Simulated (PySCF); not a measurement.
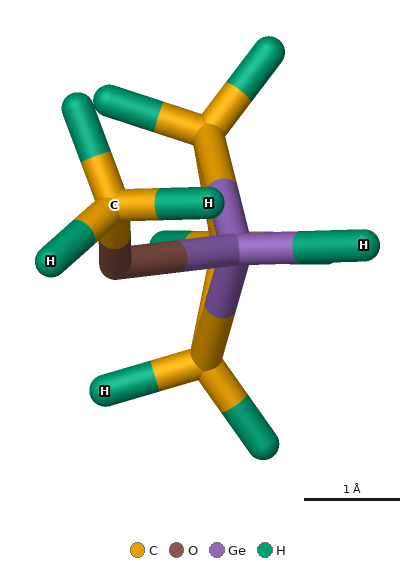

The structure (stick view, seen at an oblique angle). Sticks mark near contacts.

## Run report: C$_{4}$H$_{10}$GeO, NMR shielding calculation

System: C$_{4}$H$_{10}$GeO.
Method: GIAO PBE0/pcSseg-1 NMR shielding, non-relativistic, gas phase (PySCF 2.14.0).

The geometry comes from this level: GFN2-xTB. Figures and captions count atoms from 1; the log counts them from 0 in places.

What the program printed
```
coarse grid: 58040 points
cycle   1  E = -2309.7113120706  dE = -1.211e-01  |g| = 1.133e+00  |ddm| = 3.584e+00
cycle   2  E = -2309.4509802013  dE =  2.603e-01  |g| = 1.605e+00  |ddm| = 1.910e+00
cycle   3  E = -2309.8548503376  dE = -4.039e-01  |g| = 2.688e-01  |ddm| = 1.459e+00
cycle   4  E = -2309.8666554236  dE = -1.181e-02  |g| = 8.859e-02  |ddm| = 2.407e-01
cycle   5  E = -2309.8679531668  dE = -1.298e-03  |g| = 1.638e-02  |ddm| = 8.224e-02
cycle   6  E = -2309.8680236673  dE = -7.050e-05  |g| = 4.673e-03  |ddm| = 2.021e-02
cycle   7  E = -2309.8680279571  dE = -4.290e-06  |g| = 8.846e-04  |ddm| = 4.083e-03
final grid: 122800 points
cycle   8  E = -2309.8680690201  dE = -2.169e-08  |g| = 9.876e-04  |ddm| = 2.237e-03
cycle   9  E = -2309.8680689338  dE =  8.630e-08  |g| = 1.247e-03  |ddm| = 1.883e-03
cycle  10  E = -2309.8680692060  dE = -2.722e-07  |g| = 1.045e-04  |ddm| = 9.701e-04
cycle  11  E = -2309.8680692083  dE = -2.247e-09  |g| = 3.302e-05  |ddm| = 1.078e-04
cycle  12  E = -2309.8680692084  dE = -1.592e-10  |g| = 3.925e-06  |ddm| = 2.648e-05
```

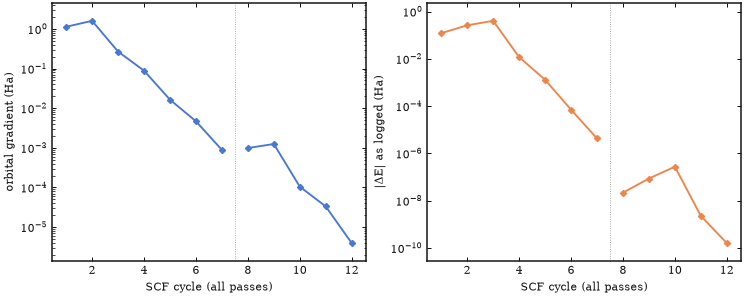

Convergence of the self-consistent field: orbital gradient and size of the energy change against the SCF cycle. The dotted line marks the change from a coarse to the final integration grid. The first 7 cycles use a coarse grid, the final grid takes over at cycle 8, and the field converges after 12 cycles in all.

```
converged SCF energy = -2309.8680692084

GIAO shielding tensors (ppm)
atom      isotropic    diamagn.    paramagn.     s11        s22        s33       span
  0 C      128.086     240.359    -112.274     98.281    101.045    184.931     86.649
  1 O      304.889     402.996     -98.107    247.783    320.258    346.626     98.843
  2 Ge    1257.230    2755.693   -1498.463   1168.804   1193.110   1409.777    240.973
  3 C      152.492     252.505    -100.013    105.378    169.499    182.600     77.222
  4 C      165.879     250.513     -84.634    150.939    171.239    175.458     24.520
  5 C      150.893     252.746    -101.853    105.730    167.579    179.369     73.639
  6 H       28.098      28.060       0.038     24.021     25.541     34.733     10.713
  7 H       27.765      28.518      -0.753     23.203     25.249     34.844     11.642
  8 H       27.521      27.346       0.174     23.006     24.864     34.692     11.686
  9 H       25.530      28.959      -3.429     19.332     21.581     35.677     16.344
 10 H       29.297      31.844      -2.548     25.582     28.014     34.295      8.713
 11 H       29.597      30.710      -1.113     24.549     27.040     37.201     12.652
 12 H       29.750      29.553       0.197     25.088     26.904     37.258     12.170
 13 H       29.891      30.794      -0.903     26.135     27.832     35.706      9.571
 14 H       29.401      32.033      -2.632     25.698     28.100     34.405      8.707
 15 H       29.665      31.072      -1.406     24.681     27.215     37.101     12.421
```

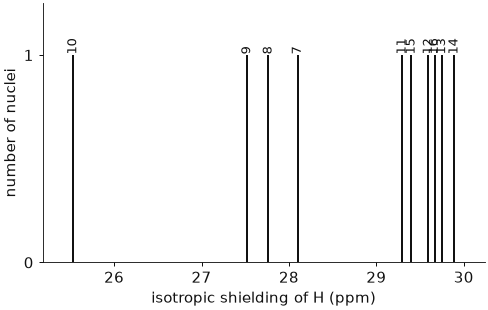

Isotropic shieldings of the hydrogen nuclei in this fixed geometry, labelled by atom number; shielding grows to the right, so chemical shift grows to the left. The least shielded is H10 (25.5 ppm), the most shielded H14 (29.9 ppm).

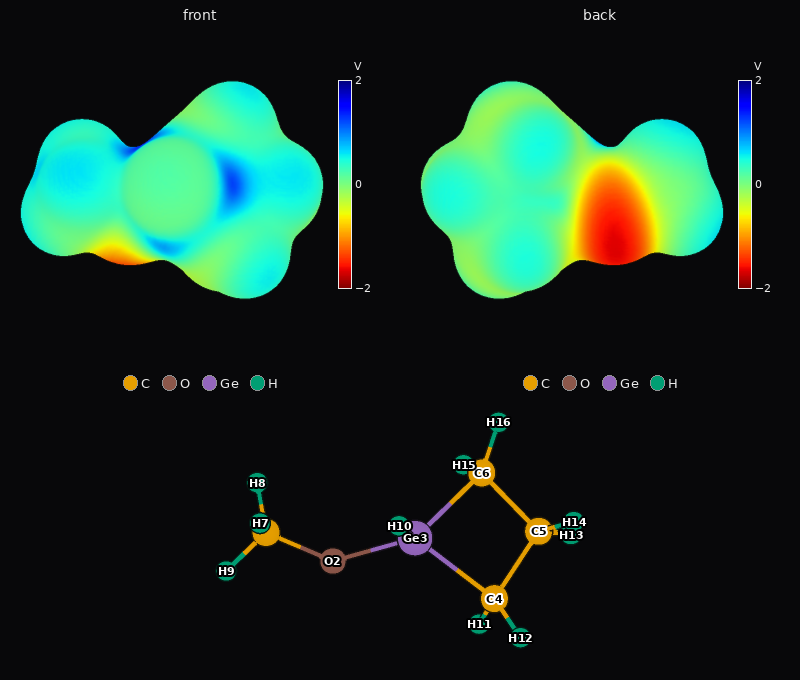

The electrostatic potential painted on the density surface at 0.002 e/bohr³, seen at a tilt and from behind; red is negative and blue positive. The bare structure is drawn below in the same view. A positive charge is drawn to the negative regions and a negative charge to the positive ones. Its dipole moment is 1.01 D.

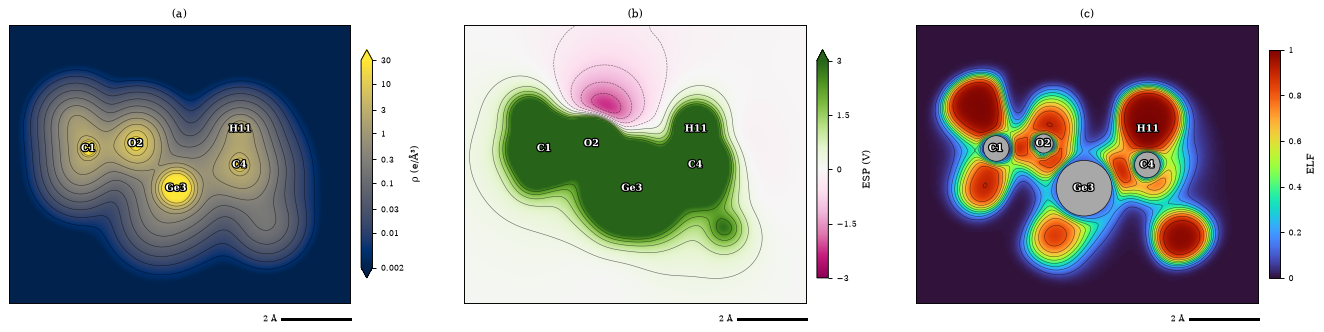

(a) electron density; (b) molecular electrostatic potential; (c) ELF on the plane of atoms C1, O2 and Ge3. Grey discs, where drawn, cover atomic cores. Ge–O (1.78 Å): ρ is about 0.95 e/Å³ halfway; the ELF peaks at about 0.85 in the valence shell of O, 0.6 Å from its nucleus, and is about 0.30 at the midpoint.

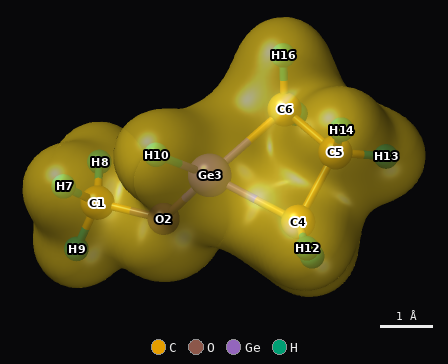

Isosurface of the electron density at 0.1 e/Å³ (yellow), seen at a tilt. At this value the surface is in one piece. On the grid the lowest density along these lines, outside the cores, is 1.8 e/Å³ (C–O, 1.41 Å), 1.6 e/Å³ (C–C, 1.54 Å), 0.93 e/Å³ (Ge–O, 1.78 Å) and 0.81 e/Å³ (C–Ge, 2.00 Å).

The run was set up as follows.

Input file
```
{"job": {"kind": "nmr", "xc": "PBE0", "basis": "pcSseg-1"}, "charge": 0, "multiplicity": 1}
C      2.944441    -0.164784    -0.205226
O      1.635669     0.276976    -0.478942
Ge     0.272645     0.310589     0.666828
C     -1.345353     1.170305    -0.126009
C     -2.191491    -0.031160     0.336067
C     -1.133510    -1.129084     0.546017
H      3.269009     0.116608     0.800060
H      3.018754    -1.250299    -0.305198
H      3.605455     0.305983    -0.935230
H      0.867851     0.704439     2.036240
H     -1.251104     1.197264    -1.210525
H     -1.715204     2.135229     0.210304
H     -2.968224    -0.309600    -0.375786
H     -2.673287     0.201390     1.285836
H     -0.994896    -1.720811    -0.358002
H     -1.348351    -1.804102     1.369639
```

The first line tells a small driver script what to run in PySCF; the rest is the geometry in Å.

Command:
```bash
OMP_NUM_THREADS=1 python <driver script> task.json out
```

Results in brief

```csv
quantity,value
outcome,converged
total energy,−2309.868069 hartree
HOMO,−7.19 eV
LUMO,0.83 eV
dipole moment,1.01 D
"isotropic shielding, C",128.1 to 165.9 ppm
"isotropic shielding, O",304.9 ppm
"isotropic shielding, Ge",1257.2 ppm
"isotropic shielding, H",25.5 to 29.9 ppm
hardware,"1 CPU thread, shared host"
wall time,34 s
peak memory,0.75 GiB
```

Notes

Spin–orbit coupling is left out, which matters for the heavy atoms.

Hardware used: one thread of Intel Xeon Platinum 8488C. The machine was shared with other jobs.
